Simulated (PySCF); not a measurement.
```yaml
atoms:
  - { symbol: C, position_ang: [2.5180, 0.4670, -0.3804] }
  - { symbol: C, position_ang: [1.2278, -0.0757, 0.2016] }
  - { symbol: C, position_ang: [0.2148, -0.3030, 0.8492] }
  - { symbol: C, position_ang: [-1.1310, -0.6822, 1.2068] }
  - { symbol: C, position_ang: [-1.5549, -2.0483, 0.9514] }
  - { symbol: C, position_ang: [-2.0654, -0.9117, 0.0571] }
  - { symbol: H, position_ang: [2.5591, 1.5220, -0.0271] }
  - { symbol: H, position_ang: [3.3488, -0.1362, -0.2102] }
  - { symbol: H, position_ang: [2.3357, 0.5902, -1.4734] }
  - { symbol: H, position_ang: [-1.4858, -0.0578, 2.0235] }
  - { symbol: H, position_ang: [-2.3926, -2.4955, 1.4806] }
  - { symbol: H, position_ang: [-0.7643, -2.7377, 0.5693] }
  - { symbol: H, position_ang: [-1.6762, -0.7053, -0.9048] }
  - { symbol: H, position_ang: [-3.1468, -0.6003, 0.2182] }
```

Geometry: GFN2-xTB, MD frame at 250 fs, 400 K.

Method: PySCF 2.14.0, PBE0/pcSseg-1, SCF density, gas phase, non-relativistic.

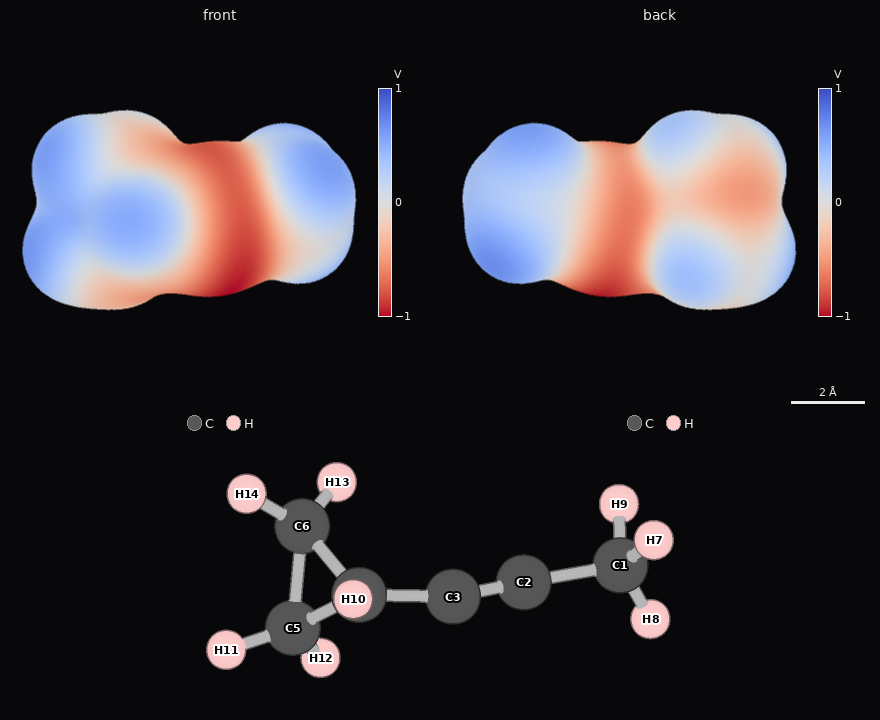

C$_{6}$H$_{8}$ (SMILES CC#CC1CC1). The electrostatic potential painted on the density surface at 0.001 e/bohr³, seen from the front and from behind; red is negative and blue positive. The bare structure is drawn below in the same view.

Question: Where is the surface potential most negative and most positive?

Answer: The most negative region (about −1.0 V) lies over C2 and C3, the most positive (about +0.6 V) over H8 and H11.

Question: How polar is the molecule by this calculation?

Answer: Its dipole moment is 0.56 D.

The PBE0/pcSseg-1 NMR shielding run behind this (14 atoms in its input) needed 28 s on one thread of Arm Neoverse N1, with a peak memory of 0.69 GiB. The host was shared, so the time is rough.
